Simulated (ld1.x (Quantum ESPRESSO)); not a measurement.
**A TM potential for lanthanum, from input to tests**

Task: generate the file, and judge it by its errors in other configurations, its logarithmic derivatives, its ghosts and its cutoff.

The numbers are computed with ld1.x (Quantum ESPRESSO) 7.5 (PBEsol, scalar-relativistic, spin-unpolarised reference atom).

## Step 1: Settings

Typed settings, in words:

- element: lanthanum (La, Z = 57)
- type: norm-conserving Troullier–Martins (Kleinman–Bylander form)
- frozen core: [Xe]
- valence charge: 3
- reference configuration: 4f0 5d1 6s1.75 6p0.25
- partial waves: 6s (bound): rc 2.85 bohr; 6p (bound): rc 3.90 bohr; 4f (bound, empty): rc 1.65 bohr; 5d (bound): rc 2.95 bohr
- local potential: the d channel
- core correction: not asked for

The nodes and maxima of the atom's own shells, from an earlier all-electron run, set the scale for the radii.

All-electron outer shells of the reference configuration (PBEsol, scalar-relativistic, ld1.x):

```json
{"shell": "5s", "level (eV)": "-39.23", "outermost node (bohr)": "0.77", "outermost maximum (bohr)": "1.41"}
{"shell": "5p", "level (eV)": "-22.68", "outermost node (bohr)": "0.83", "outermost maximum (bohr)": "1.58"}
{"shell": "4f", "level (eV)": "-4.67", "outermost node (bohr)": "–", "outermost maximum (bohr)": "0.75"}
{"shell": "6s", "level (eV)": "-3.87", "outermost node (bohr)": "1.86", "outermost maximum (bohr)": "3.79"}
{"shell": "5d", "level (eV)": "-3.33", "outermost node (bohr)": "0.95", "outermost maximum (bohr)": "2.21"}
{"shell": "6p", "level (eV)": "-1.48", "outermost node (bohr)": "2.20", "outermost maximum (bohr)": "4.93"}
```

## Step 2: The generation run

La.in

```
 &input
   title='La', zed=57., rel=1, dft='PBESOL', iswitch=3,
   config='[Xe] 4f0 5d1 6s1.75 6p0.25',
   nld=4, rlderiv=4.25, eminld=-2.0, emaxld=5.0, deld=0.02
 /
 &inputp
   pseudotype=2, tm=.true., lloc=2,
   nlcc=.false.,
   file_pseudopw='La.UPF', file_wfcaegen='ae.wfc', file_wfcncgen='nc.wfc', file_beta='beta', file_chi='chi'
 /
4
6S  1  0   1.75   0.00  2.85  2.85  0.0
6P  2  1   0.25   0.00  3.90  3.90  0.0
4F  4  3   0.00   0.00  1.65  1.65  0.0
5D  3  2   1.00   0.00  2.95  2.95  0.0
 &test
   configts(1)='4f0 5d1 6s1.75 6p0.25'
 /
```

Started as:

```sh
ld1.x < La.in > La.out
```

What the program wrote to La.out (without the banner and most projector matrices):

```text
     Program LD1 v.7.5
     --------------------------- All-electron run ----------------------------

     La
     scalar relativistic calculation

     atomic number is 57.00
     dft =PBESOL   lsd =0 sic =0 latt =0  beta=0.20 tr2=1.0E-14
     Exchange-correlation= PBESOL
                           (   1   4  10   8   0   0   0)
     mesh =1253 r(mesh) = 100.17801 a.u. xmin = -7.00 dx = 0.01250
     1 Ry =  13.60569312 eV, c = 137.03599908

     n l     nl                  e(Ry)          e(Ha)          e(eV)
     1 0     1S 1( 2.00)     -2846.9637     -1423.4818    -38734.9140
     2 0     2S 1( 2.00)      -453.2491      -226.6246     -6166.7685
     2 1     2P 1( 6.00)      -406.2834      -203.1417     -5527.7679
     3 0     3S 1( 2.00)       -96.9460       -48.4730     -1319.0175
     3 1     3P 1( 6.00)       -81.9510       -40.9755     -1115.0003
     4 0     4S 1( 2.00)       -19.5808        -9.7904      -266.4097
     4 1     4P 1( 6.00)       -14.7036        -7.3518      -200.0532
     3 2     3D 1(10.00)       -60.3955       -30.1977      -821.7223
     5 0     5S 1( 2.00)        -2.8837        -1.4418       -39.2345
     5 1     5P 1( 6.00)        -1.6670        -0.8335       -22.6813
     4 2     4D 1(10.00)        -7.6482        -3.8241      -104.0594
     4 3     4F 1( 0.00)        -0.3435        -0.1717        -4.6735
     5 2     5D 1( 1.00)        -0.2447        -0.1223        -3.3287
     6 0     6S 1( 1.75)        -0.2842        -0.1421        -3.8663
     6 1     6P 1( 0.25)        -0.1087        -0.0544        -1.4793

     final scf error:  3.5E-15 reached in  24 iterations

     Etot =  -16979.968631 Ry,   -8489.984315 Ha, -231024.242427 eV

     Ekin =   17960.308443 Ry,    8980.154221 Ha,  244362.445068 eV
     Encl =  -41098.641953 Ry,  -20549.320976 Ha, -559175.510178 eV
     Eh   =    6557.917377 Ry,    3278.958689 Ha,   89225.011360 eV
     Exc  =    -399.552498 Ry,    -199.776249 Ha,   -5436.188676 eV

     normalization and overlap integrals

     s(1S/1S) =  1.000000  <r> =   0.0251  <r2> =    0.0009  r(max) =   0.0161
     s(2S/2S) =  1.000000  <r> =   0.1075  <r2> =    0.0136  r(max) =   0.0914
     s(2P/2P) =  1.000000  <r> =   0.0943  <r2> =    0.0108  r(max) =   0.0729
     s(3S/3S) =  1.000000  <r> =   0.2853  <r2> =    0.0930  r(max) =   0.2610
     s(3P/3P) =  1.000000  <r> =   0.2833  <r2> =    0.0930  r(max) =   0.2546
     s(4S/4S) =  1.000000  <r> =   0.6544  <r2> =    0.4830  r(max) =   0.6108
     s(4P/4P) =  1.000000  <r> =   0.6933  <r2> =    0.5464  r(max) =   0.6341
     s(3D/3D) =  1.000000  <r> =   0.2600  <r2> =    0.0798  r(max) =   0.2111
     s(5S/5S) =  1.000000  <r> =   1.5557  <r2> =    2.7184  r(max) =   1.4112
     s(5P/5P) =  1.000000  <r> =   1.8028  <r2> =    3.6829  r(max) =   1.5792
     s(4D/4D) =  1.000000  <r> =   0.7679  <r2> =    0.6838  r(max) =   0.6750
     s(4F/4F) =  1.000000  <r> =   1.1782  <r2> =    1.8637  r(max) =   0.7460
     s(5D/5D) =  1.000000  <r> =   2.9756  <r2> =   10.6514  r(max) =   2.2132
     s(6S/6S) =  1.000000  <r> =   4.3829  <r2> =   21.7061  r(max) =   3.7884
     s(6P/6P) =  1.000000  <r> =   5.8797  <r2> =   39.5615  r(max) =   4.9256

     ------------------------ End of All-electron run ------------------------

     --------------------- Generating NC pseudopotential ---------------------

      Generating local pot.: lloc=2, matching radius rcloc =   2.9500

      Wfc   6S  rcut= 2.878  Using Troullier-Martins method

      Wfc   6P  rcut= 3.884  Using Troullier-Martins method

      Wfc   4F  rcut= 1.660  Using Troullier-Martins method

     ------------------- End of pseudopotential generation -------------------

     [... the all-electron block is printed once more ...]


     Computing logarithmic derivative in   4.26618
     Computing logarithmic derivative in   4.26618
     Computing the partial wave expansion
     R is outside the sphere for l=    0 j= 0.00
     R is outside the sphere for l=    1 j= 0.00
       no projector for channel:   2
     R is outside the sphere for l=    3 j= 0.00

     ---------------------- Testing the pseudopotential ----------------------

     La
     scalar relativistic calculation

     atomic number is 57.00   valence charge is  3.00
     dft =PBESOL   lsd =0 sic =0 latt =0  beta=0.20 tr2=1.0E-14
     mesh =1253 r(mesh) = 100.17801 xmin = -7.00 dx = 0.01250

     n l     nl             e AE (Ry)        e PS (Ry)    De AE-PS (Ry)
     4 3     4F   1( 0.00)       -0.34349       -0.34349       -0.00000
     3 2     5D   1( 1.00)       -0.24465       -0.24466        0.00000
     1 0     6S   1( 1.75)       -0.28417       -0.28417       -0.00000
     2 1     6P   1( 0.25)       -0.10873       -0.10873       -0.00000

     eps = 1.8E-15  iter =106

     Etot =  -16979.968631 Ry,   -8489.984315 Ha, -231024.242427 eV
     Etotps =    -2.529124 Ry,      -1.264562 Ha,     -34.410487 eV

     Ekin =       1.796596 Ry,       0.898298 Ha,      24.443928 eV
     Encl =      -5.995326 Ry,      -2.997663 Ha,     -81.570564 eV
     Ehrt =       2.010591 Ry,       1.005295 Ha,      27.355479 eV
     Ecxc =      -0.839198 Ry,      -0.419599 Ha,     -11.417869 eV
     Epseu=       0.498213 Ry,       0.249107 Ha,       6.778539 eV

     ---------------------- End of pseudopotential test ----------------------
```

Run time: 4.3 s. Hardware: 1 thread of Neoverse-V1, shared host. (Generation and the later configuration tests together.)

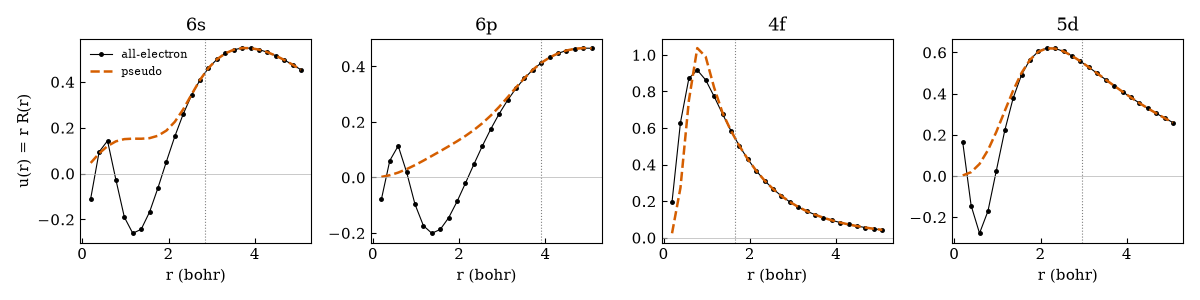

All-electron and pseudo partial waves (6s, 6p, 4f, 5d), with the matching radii dotted. The curves join 26 sampled radii, too few to resolve the innermost nodes.

[end of part 1 of 2]
